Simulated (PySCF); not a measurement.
C6H12Se: NMR shielding calculation

C6H12Se, computed with GIAO PBE0/6-31G* NMR shielding, non-relativistic, gas phase (PySCF 2.14.0).

The geometry comes from this level: GFN2-xTB. Figures and captions count atoms from 1; the log counts them from 0 in places.

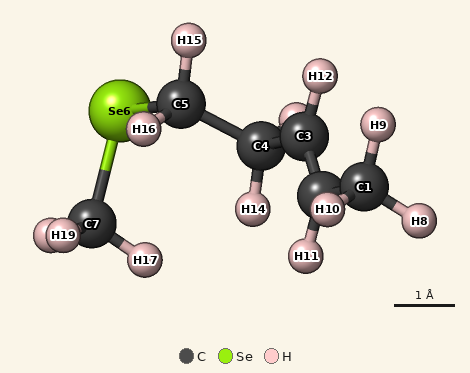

Fig. 1: The input geometry (ball-and-stick view, seen at a tilt; atoms are numbered from 1 in the order of the input). Bond lengths as drawn: C–C 1.32 to 1.52 Å, C–H 1.08 to 1.09 Å and C–Se 1.95 to 1.97 Å.

The input:
```
{"job": {"xc": "PBE0", "basis": "6-31G*", "kind": "nmr", "pop": true}, "charge": 0, "multiplicity": 1}
C     -3.370065     0.580304     0.427081
C     -1.981120     0.294414    -0.035889
C     -1.174478    -0.602976     0.505376
C      0.221684    -0.876374     0.041743
C      1.215671    -0.493199     1.131016
Se     3.091064    -0.847490     0.637846
C      3.303966     0.570195    -0.689966
H     -4.081094     0.390731    -0.376789
H     -3.632460    -0.038620     1.281369
H     -3.464879     1.628845     0.708809
H     -1.646581     0.877228    -0.885587
H     -1.504044    -1.185623     1.356450
H      0.336089    -1.940244    -0.185111
H      0.425411    -0.308105    -0.867857
H      1.042637    -1.076025     2.037364
H      1.144993     0.568874     1.375007
H      2.689600     0.357848    -1.561206
H      4.352099     0.589625    -0.975232
H      3.021703     1.519843    -0.241824
```

The first line tells a small driver script what to run in PySCF; the rest is the geometry in Å.

Run on 1 CPU thread, shared host.

Run as:
```bash
OMP_NUM_THREADS=1 python <driver script> task.json out
```

What the program printed:
```
coarse grid: 68080 points
cycle   1  E = -2636.4683757008  dE = -3.540e-01  |g| = 4.029e-01  |ddm| = 3.876e+00
cycle   2  E = -2636.4763227208  dE = -7.947e-03  |g| = 3.719e-01  |ddm| = 8.786e-01
cycle   3  E = -2636.5132879633  dE = -3.697e-02  |g| = 4.437e-02  |ddm| = 4.351e-01
cycle   4  E = -2636.5138054480  dE = -5.175e-04  |g| = 2.122e-02  |ddm| = 9.338e-02
cycle   5  E = -2636.5139232686  dE = -1.178e-04  |g| = 6.225e-03  |ddm| = 2.877e-02
cycle   6  E = -2636.5139297184  dE = -6.450e-06  |g| = 2.390e-03  |ddm| = 7.147e-03
final grid: 144792 points
cycle   7  E = -2636.5139607234  dE =  2.809e-06  |g| = 4.068e-03  |ddm| = 6.207e-03
cycle   8  E = -2636.5139515090  dE =  9.214e-06  |g| = 7.169e-03  |ddm| = 1.040e-02
cycle   9  E = -2636.5139650421  dE = -1.353e-05  |g| = 3.109e-04  |ddm| = 6.616e-03
cycle  10  E = -2636.5139650603  dE = -1.826e-08  |g| = 2.758e-05  |ddm| = 3.583e-04
cycle  11  E = -2636.5139650605  dE = -1.896e-10  |g| = 5.898e-06  |ddm| = 3.128e-05
```

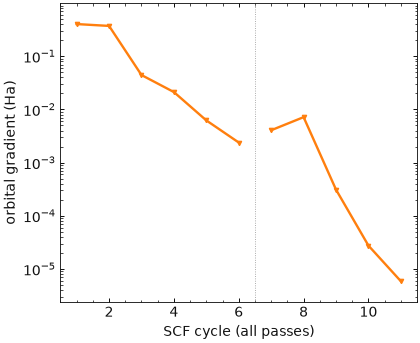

Fig. 2: Convergence of the self-consistent field: orbital gradient against the SCF cycle. The dotted line marks the change from a coarse to the final integration grid. The first 6 cycles use a coarse grid, the final grid takes over at cycle 7, and the field converges after 11 cycles in all.

```
converged SCF energy = -2636.5139650605

GIAO shielding tensors (ppm)
atom      isotropic    diamagn.    paramagn.     s11        s22        s33       span
  0 C      176.215     248.315     -72.100    166.481    167.041    195.124     28.643
  1 C       74.460     255.721    -181.261    -21.783     85.255    159.908    181.691
  2 C       71.606     254.310    -182.704    -26.450     88.921    152.348    178.798
  3 C      158.646     248.617     -89.971    136.174    157.830    181.933     45.759
  4 C      160.929     247.628     -86.700    147.252    154.873    180.661     33.408
  5 Se    1805.135    2994.232   -1189.097   1585.817   1638.901   2190.688    604.871
  6 C      182.225     250.392     -68.167    164.822    183.452    198.400     33.578
  7 H       30.691      28.177       2.514     26.945     28.645     36.485      9.540
  8 H       30.802      28.864       1.938     27.058     30.541     34.805      7.747
  9 H       30.713      28.927       1.786     27.022     28.927     36.189      9.167
 10 H       26.674      34.477      -7.803     24.392     24.827     30.804      6.412
 11 H       26.695      31.690      -4.995     23.845     25.622     30.619      6.775
 12 H       29.928      31.382      -1.454     25.083     30.770     33.933      8.851
 13 H       29.961      34.459      -4.498     24.668     31.360     33.855      9.187
 14 H       30.069      30.240      -0.171     23.695     29.728     36.786     13.092
 15 H       29.984      31.592      -1.607     23.926     30.526     35.500     11.574
 16 H       30.103      31.106      -1.003     24.000     28.834     37.476     13.476
 17 H       30.776      28.701       2.075     25.182     27.512     39.634     14.452
 18 H       30.650      30.508       0.142     25.386     28.136     38.428     13.042
```

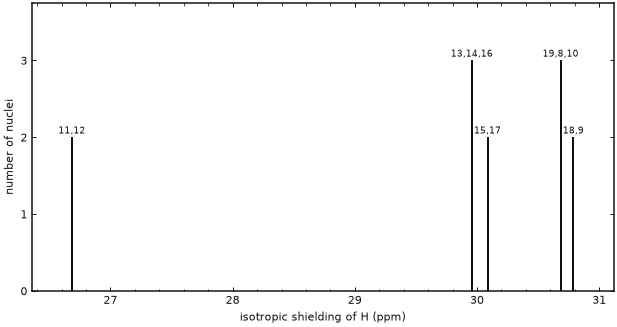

Fig. 3: Isotropic shieldings of the hydrogen nuclei in this fixed geometry, labelled by atom number; shielding grows to the right, so chemical shift grows to the left. The least shielded is H11 (26.7 ppm), the most shielded H9 (30.8 ppm).

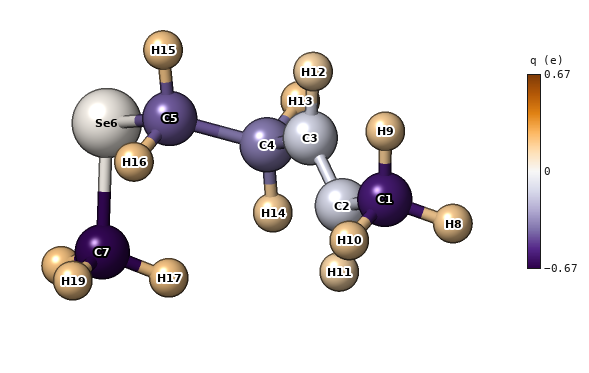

Fig. 4: Mulliken charges, as the colour of each atom (ball-and-stick view, seen at a tilt; atoms are numbered from 1 in the order of the input). By element: C −0.64 to −0.13, Se +0.02 and H +0.15 to +0.21 e.

Results in brief:

- outcome: converged
- total energy: −2636.513965 hartree
- HOMO: −5.82 eV
- LUMO: 0.54 eV
- dipole moment: 2.03 D
- isotropic shielding, C: 71.6 to 182.2 ppm
- isotropic shielding, Se: 1805.1 ppm
- isotropic shielding, H: 26.7 to 30.8 ppm
- wall time: 38 s
- peak memory: 0.79 GiB

Spin–orbit coupling is left out, which matters for the heavy atoms.

Hardware used: one thread of AMD EPYC. The machine was shared with other jobs.
